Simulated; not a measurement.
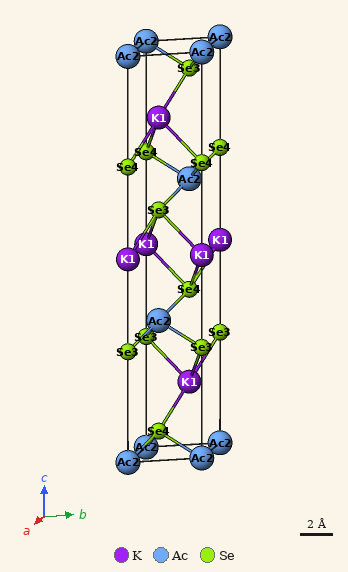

Solid KAcSe$_{2}$ (built on the NaFeO2 type) (coarse preliminary run), before the relaxation. Style: ball-and-stick. Shown: the conventional cell (3 times the calculation's cell), slightly off an axis. Lengths and directions refer to the drawn axes.

Case: volume 43.487 Å^3/atom.

Level of theory: DFT PBEsol, scalar-relativistic, plane waves, PAW.

Input
```yaml
crystal:
  lattice:
    - [2.4091020001, 1.3908956883, 8.652023799]
    - [-2.4091020001, 1.3908956883, 8.652023799]
    - [0.0, -2.7817913765, 8.652023799]
  atoms:
    - { symbol: K, position: [0.5, 0.5, 0.5] }
    - { symbol: Ac, position: [0.0, 0.0, 0.0] }
    - { symbol: Se, position: [0.2724429514, 0.2724429514, 0.2724429514] }
    - { symbol: Se, position: [0.7275570486, 0.7275570486, 0.7275570486] }
basis:
  ecutwfc: 600
  ecutrho_ratio: 5
kpoints:
  mp_grid: { grid: [4, 4, 4] }
hamiltonian:
  xc: pbesol
scf:
  occupations: { method: gaussian, width: 0.05 }
output:
  forces: true
  stress: true
  eigenvalues: true
relax:
  f_tol: 0.04
  max_steps: 40
  cell: { stress_tol: 0.4, fix: [volume] }
```

Run as
```bash
dft run input.yaml --threads 4 --pin off --max-ram 4096MiB --backend cpu --events-out ev --progress --plain --runs-dir out
```

Q: Where does the relaxation end?

A: The largest moves relative to the cell, 0.037 Å, are those of Se3 and Se4. Se4 goes along +c. Ac and K stay in place. The drawn cell changes at constant volume: a = b 4.818 → 4.809 Å (−0.2 %), c 25.956 → 26.054 Å (+0.4 %). Near-neighbour distances that change, for instance: K1–Se3 3.908 → 3.886 Å, Ac2–Se3 3.199 → 3.216 Å. The space group stays R-3m (No. 166). Over 1 accepted move (2 points after the start) the energy falls by 0.9 meV per atom. The largest force component goes from 0.12 to 0.016 eV/Å. The pressure goes from −4.08 to −4.34 GPa. At 1 point the geometry stayed and the basis and grid were re-selected for the new cell (energy shift of less than 0.05 meV per atom at most each time). Cost: 10 s on 4 threads of Arm Neoverse V1, with other jobs on the host, peak memory 0.99 GiB.

Step by step:

```tsv
step	E − E(0), meV/atom	largest force component, eV/Å	pressure, GPa	note
0	0.00	0.1228	-4.08	
1	-0.95	0.0155	-4.34	
2	-0.95	0.0157	-4.34	same geometry, new basis
```

The structure at the end:

```xyz
4
Lattice="2.4045 1.3883 8.6848 -2.4045 1.3883 8.6848 0.0000 -2.7765 8.6848" Properties=species:S:1:pos:R:3 pbc="T T T"
K     0.0000    0.0000   13.0272
Ac    0.0000    2.7765   17.3697
Se    0.0000    0.0000    7.0612
Se    0.0000    0.0000   18.9933
```
